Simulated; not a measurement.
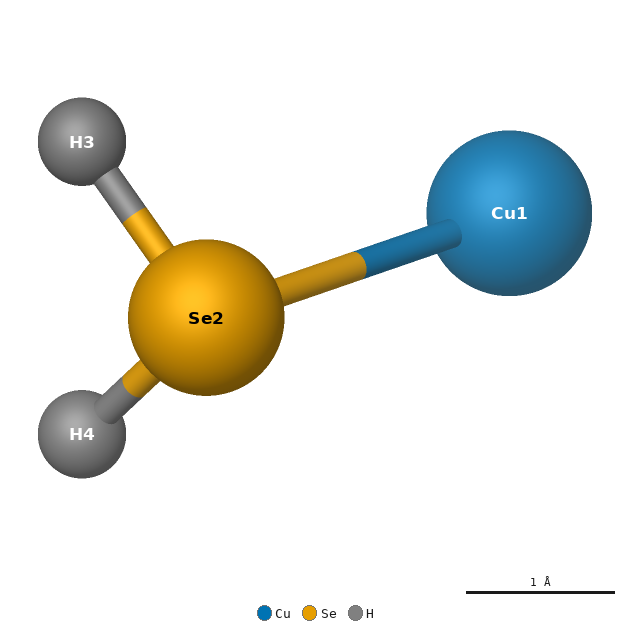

Source: calculation with the program.

The species has charge +1 and is a spin singlet. Geometry: a pair of rigid molecules at a changed separation.

Give these bond angles: Cu1–Se2–H3, H3–Se2–H4.

| angle | degrees |
| --- | --- |
| Cu1–Se2–H3 | 97.3 |
| H3–Se2–H4 | 91.9 |

Cost: the PBE-D4/def2-TZVPPD run behind this (4 atoms in its input) needed 1.3 s on 2 threads of Intel Xeon Platinum 8488C. The host was shared, so the time is rough. The program was a development build.
